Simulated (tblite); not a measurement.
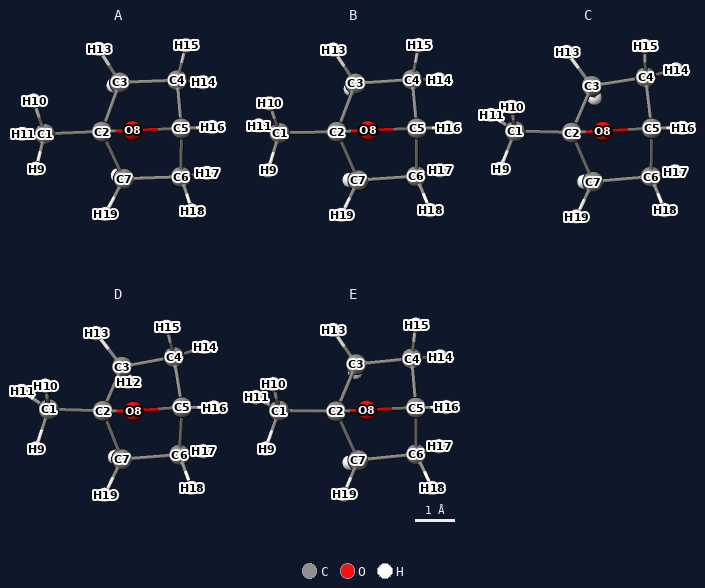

5 geometries from one relaxation of C7H12O, in shuffled order. The picture is a ball-and-stick view, seen face on.

The calculation used GFN2-xTB geometry optimisation, gas phase (tblite). 

> Order the frames from highest to lowest energy.

D, C, E, B, A. They are steps 0, 11, 18, 37, 61, at +59.6 kJ/mol, +13.9 kJ/mol, +5.34 kJ/mol, +1.77 kJ/mol relative to the last. After 61 geometry steps the energy has fallen by 59.6 kJ/mol. The largest move after the best rigid fit is that of an H atom, 0.61 Å. Largest moves by element: H 0.61 Å, C 0.21 Å, O 0.08 Å. Among the contacts that change: C–C 1.462 → 1.513 Å, C–C 1.503 → 1.547 Å, C–H 1.123 → 1.088 Å, C–C 1.525 → 1.538 Å. Among the angles between lasting bonds that change: C–C–H 105.0° → 111.4°, C–C–H 115.5° → 109.8°, H–C–H 114.0° → 108.8°. Groups turn about C–C by about 25°, C–C by about 25°. The run took 0.3 s on 1 thread of Arm Neoverse V2 (shared host).
